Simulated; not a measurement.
# Calculations on C2H11NSi2

Part 1: Relaxation

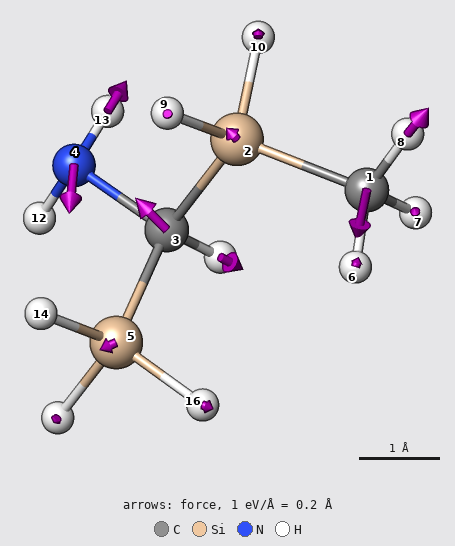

Starting geometry of C₂H₁₁NSi₂ with the computed forces as purple arrows. Style: ball-and-stick. Shown at a tilt.

The run was meant to prepare an end point of a later path (inversion) calculation, from a guessed geometry; whether the relaxed structure still is that end point isn't judged here.

Computed with RKS PBE-D4/6-31G* in the program.

Input file:
```yaml
crystal:
  periodic: [false, false, false]
  atoms:
    - { symbol: C, position_ang: [-0.5664, -2.2493, -0.3448] }
    - { symbol: Si, position_ang: [0.7309, -0.9494, -0.1697] }
    - { symbol: C, position_ang: [0.0939, 0.8212, -0.3783] }
    - { symbol: "N", position_ang: [1.3292, 1.7661, -0.5531] }
    - { symbol: Si, position_ang: [-0.8387, 1.1869, 1.1763] }
    - { symbol: H, position_ang: [-1.3425, -2.1263, 0.4568] }
    - { symbol: H, position_ang: [-1.126, -2.0631, -1.2954] }
    - { symbol: H, position_ang: [-0.1639, -3.201, -0.3612] }
    - { symbol: H, position_ang: [1.4579, -1.1452, 1.1569] }
    - { symbol: H, position_ang: [1.7258, -1.1999, -1.2288] }
    - { symbol: H, position_ang: [-0.5385, 0.8892, -1.218] }
    - { symbol: H, position_ang: [0.9239, 2.7121, -0.679] }
    - { symbol: H, position_ang: [1.7221, 1.5456, -1.4154] }
    - { symbol: H, position_ang: [-0.0515, 1.0863, 2.4493] }
    - { symbol: H, position_ang: [-1.3623, 2.5709, 1.124] }
    - { symbol: H, position_ang: [-2.0167, 0.3333, 1.3246] }
basis:
  gaussian: { orbitals: "6-31G*" }
hamiltonian:
  xc: pbe
  dispersion: d4
relax:
  f_tol: 0.015
  max_steps: 40
```

Command:
```bash
dft run input.yaml --threads 2 --pin off --max-ram 3072MiB --backend cpu --events-out ev --progress --plain --runs-dir out
```

Is this structure relaxed? If not, where do the atoms go?

Answer. It isn't relaxed: the largest force vector, on N atoms, is 3.69 eV/Å. The final displacements have little in common with the starting forces (cosine between the two patterns 0.27). The largest move after the best rigid fit is that of H16, 0.20 Å. Largest moves by element: H 0.20 Å, N 0.11 Å, Si 0.09 Å, C 0.02 Å. Some distances before and after: C3–N4 1.565 → 1.479 Å, C1–H8 1.033 → 1.103 Å, C3–H11 1.053 → 1.118 Å, N4–H13 0.973 → 1.028 Å. Among the angles between lasting bonds that change: N4–C3–H11 110.2° → 115.6°, C3–N4–H12 104.8° → 110.1°, H6–C1–H8 112.4° → 107.9°. After 9 accepted moves (10 points after the start) the energy has fallen by 0.488 eV. Largest force component: 2.7 eV/Å at the start, 0.01 eV/Å at the end. The line search rejected the trial step at point 3 of the run, counted from 0.

Part 2: Relaxation

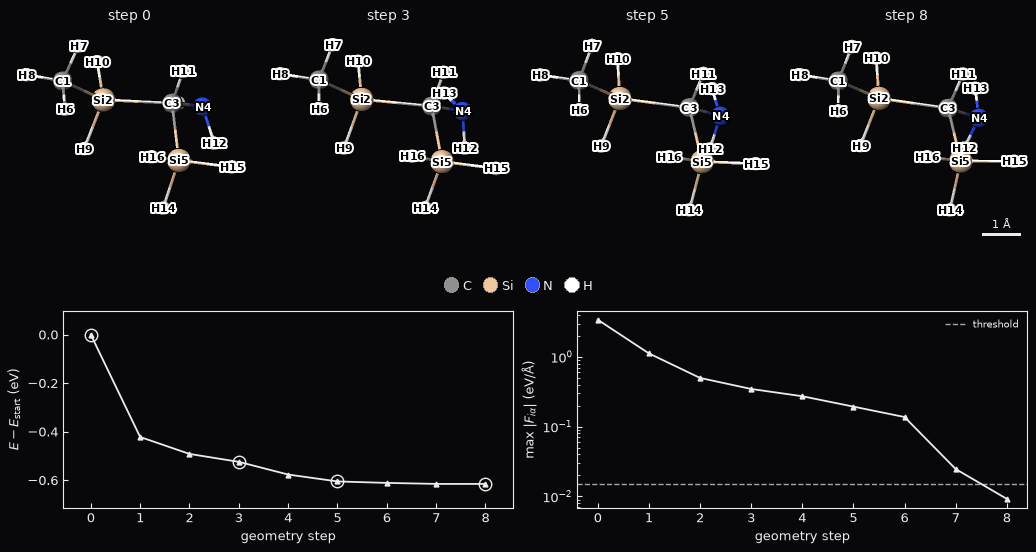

Frames of a relaxation of C2H11NSi2, marked on the history of the run. Style: ball-and-stick. Shown from a free direction.

The run was meant to prepare an end point of a later path (inversion) calculation, from a guessed geometry; whether the relaxed structure still is that end point isn't judged here.

Level of theory: RKS PBE-D4/6-31G*.

Input
```yaml
crystal:
  periodic: [false, false, false]
  atoms:
    - { symbol: C, position_ang: [-0.5664, -2.2493, -0.3448] }
    - { symbol: Si, position_ang: [0.7309, -0.9494, -0.1697] }
    - { symbol: C, position_ang: [0.0939, 0.8212, -0.3783] }
    - { symbol: "N", position_ang: [1.3292, 1.7661, -0.5531] }
    - { symbol: Si, position_ang: [-0.8387, 1.1869, 1.1763] }
    - { symbol: H, position_ang: [-1.3425, -2.1263, 0.4568] }
    - { symbol: H, position_ang: [-1.126, -2.0631, -1.2954] }
    - { symbol: H, position_ang: [-0.1639, -3.201, -0.3612] }
    - { symbol: H, position_ang: [1.4579, -1.1452, 1.1569] }
    - { symbol: H, position_ang: [1.7258, -1.1999, -1.2288] }
    - { symbol: H, position_ang: [-0.5385, 0.8892, -1.218] }
    - { symbol: H, position_ang: [1.40933, 2.26796, 0.35064] }
    - { symbol: H, position_ang: [2.11173, 1.18911, -0.58896] }
    - { symbol: H, position_ang: [-0.0515, 1.0863, 2.4493] }
    - { symbol: H, position_ang: [-1.3623, 2.5709, 1.124] }
    - { symbol: H, position_ang: [-2.0167, 0.3333, 1.3246] }
basis:
  gaussian: { orbitals: "6-31G*" }
hamiltonian:
  xc: pbe
  dispersion: d4
relax:
  f_tol: 0.015
  max_steps: 40
```

Run as
```bash
dft run input.yaml --threads 2 --pin off --max-ram 3072MiB --backend cpu --events-out ev --progress --plain --runs-dir out
```

Q: Describe the path.

A: The energy falls by 0.615 eV in 8 geometry steps. Largest force component: 3.4 eV/Å at the start, 0.0092 eV/Å at the end. H12 moves most after the best rigid fit: 0.84 Å. By element the largest moves are H 0.84 Å, N 0.31 Å, Si 0.18 Å, C 0.16 Å. Near-neighbour distances that change, for instance: C3–N4 1.565 → 1.492 Å, C1–H8 1.033 → 1.103 Å, N4–H13 0.973 → 1.029 Å, C3–H11 1.053 → 1.108 Å. Among the angles between lasting bonds that change: Si2–C3–Si5 105.2° → 114.0°, C3–Si5–H14 115.8° → 108.9°, C3–Si2–H9 112.1° → 107.0°. Among other motions, groups turn about C3–N4 by about 55°. From step 0 to 3: H atoms move most (0.32 Å), energy −0.524 eV. From step 3 to 5: H12 moves most (0.40 Å), energy −0.081 eV. From step 5 to 8: H12 moves most (0.15 Å), energy −0.010 eV.

```csv
step,"E − E(0), eV","largest force component, eV/Å"
0,0.0000,3.4008
1,-0.4217,1.1199
2,-0.4916,0.4988
3,-0.5242,0.3465
4,-0.5765,0.2728
5,-0.6049,0.1937
6,-0.6109,0.1373
7,-0.6151,0.0247
8,-0.6152,0.0092
```

Part 3: Path

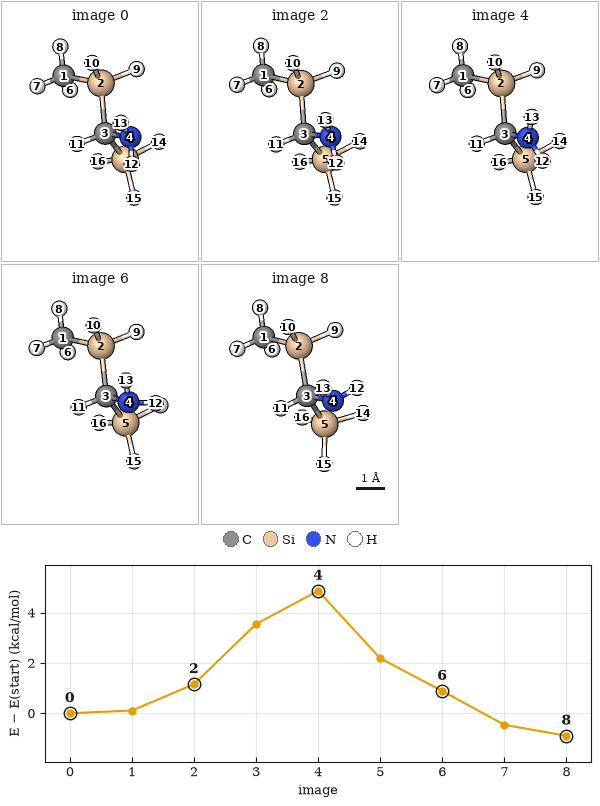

A search for the minimum-energy path of C$_{2}$H$_{11}$NSi$_{2}$ by the nudged elastic band. Images are numbered from 0 (start) to 8 (end). A ball-and-stick model, seen from a free direction.

Method: RKS PBE-D4/6-31G*. Settings: 7 movable images; climbing image; force threshold 0.05 eV/Å; iteration limit 60; starting path through a guess of the saddle point.

What happens along the path, and what is the barrier?

The highest point, image 4, lies 4.87 kcal/mol above the start and 5.76 kcal/mol above the end; the end is at −0.90 kcal/mol relative to the start. The motion is an umbrella inversion at N4. No bond forms or breaks between the ends. Among the angles between lasting bonds that change up to the highest image: C3–N4–H12 110.1° → 121.5°, H12–N4–H13 106.1° → 117.0°. The band converged in 15 iterations. The largest component of the band force went from 20 to 0.039 eV/Å. The climbing image converged on the top of the path. Its vibrational analysis gives one imaginary mode (634i cm⁻¹), as a transition state must have.

Wall times: PBE-D4/6-31G* relaxation (2 runs, 16 atoms), 22 to 26 s each; PBE-D4/6-31G* vibrational analysis, 2.1 min; PBE-D4/6-31G* path search (16 atoms), 3.6 min. They ran on 2 threads of Intel Xeon Platinum 8375C (Ice Lake). This isn't a like-for-like benchmark. The hosts were shared, and the program was a development build.
